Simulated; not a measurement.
**BrH2MgNSi (SMILES [Br][Mg-]1[NH+]=[SiH]1): density, localisation and related maps**

Input file:

```
crystal:
  periodic: [false, false, false]
  atoms:
    - symbol: Br
      position_ang: [1.225861, 0.293520, -4.372133]
    - symbol: Mg
      position_ang: [0.691388, 0.801452, -2.136745]
    - symbol: N
      position_ang: [0.429618, 1.789783, -0.462473]
    - symbol: Si
      position_ang: [-0.122999, 0.418859, 0.366425]
    - symbol: H
      position_ang: [-0.448438, 0.824105, 1.804193]
    - symbol: H
      position_ang: [0.535169, 2.731822, -0.088227]
basis:
  gaussian:
    orbitals: def2-TZVPD
output: {forces: true, orbitals: {seedname: orbitals}}
hamiltonian:
  xc: pbe0
```

Launched as:

```sh
dft run input.yaml --threads 2 --pin off --max-ram 4350MiB --events-out events.jsonl --progress --plain --runs-dir runs
```

Geometry: PBE0-D3(BJ)/def2-SVP.

These are results of an electronic-structure code, isolated molecule in a Gaussian basis; Kohn-Sham density functional theory, functional PBE0, not measurements.

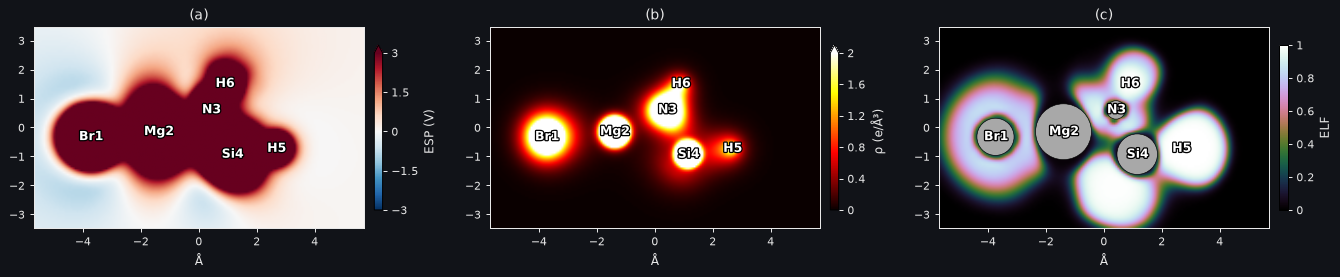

Figure 1. (a) electrostatic potential; (b) electron density; (c) electron localisation function on the molecular plane. Grey discs cover the atomic cores in the ELF map.

Describe what can be read from this map.

The section cuts through Br, Mg, N, Si and H sites. Si–N (1.69 Å): the density is about 1.1 e/Å³ at the midpoint; the ELF peaks at about 0.90 between the atoms, as expected for a polar covalent bond. Mg–N (1.96 Å): the density is about 0.51 e/Å³ at the midpoint; the ELF peaks at about 0.90 in the valence shell of N, 0.7 Å from its nucleus, and falls to about 0.05 next to Mg (a closed-shell, largely ionic contact). Mg–Br (2.35 Å): ρ is about 0.5 e/Å³ halfway; the ELF peaks at about 0.85 in the valence shell of Br, 1.1 Å from its nucleus, and falls to about 0.05 next to Mg (a closed-shell, largely ionic contact). Mg–Si (2.66 Å): ρ at the midpoint is about 0.24 e/Å³; the ELF is about 0.25 at the midpoint. N–H (1.02 Å): ρ at the midpoint is about 2.8 e/Å³; the ELF climbs to about 1 towards the hydrogen, as it does in any bond to H (a covalent bond by its length). In this plane, outside the dense part of the molecule, the potential is most negative (−0.8 V) near Br1.

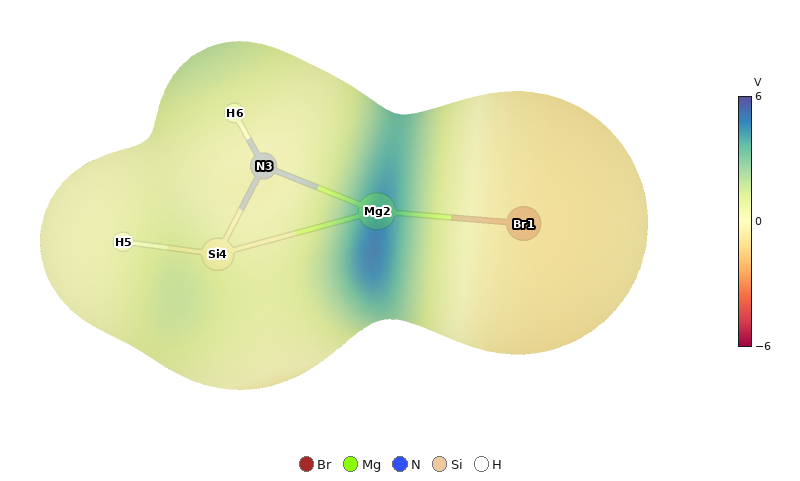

Figure 2. The electrostatic potential painted on the density surface at 0.002 e/bohr³, seen at a tilt; the colour scale runs from red (negative) to blue (positive).

Where is the surface potential most negative and most positive?

The most negative region (about −0.8 V) lies over Br1, the most positive (about +4.9 V) over Mg2.

How polar is the molecule by this calculation?

Its dipole moment is 3.16 D.

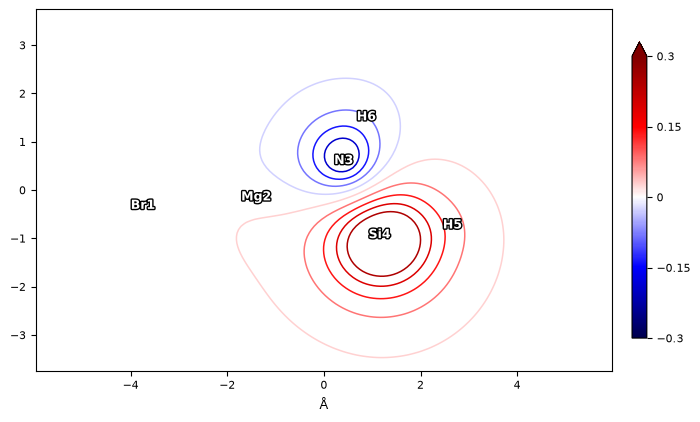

Figure 3. The LUMO on a plane 0.8 Å above the molecular plane (values in Å⁻³ᐟ²; the overall sign is arbitrary).

Describe this orbital and give its energy.

Its weight (Hirshfeld) is mainly on Si4 (about 70 %) and N3 (about 15 %); it changes sign across the molecular plane (π type). Its energy is −2.01 eV.

Time and hardware: the run behind this (6 atoms in its input) took 13 s of wall time on 2 threads of Intel Xeon at 2.5 GHz (Skylake/Cascade Lake). The host was shared, and the program was a development build.
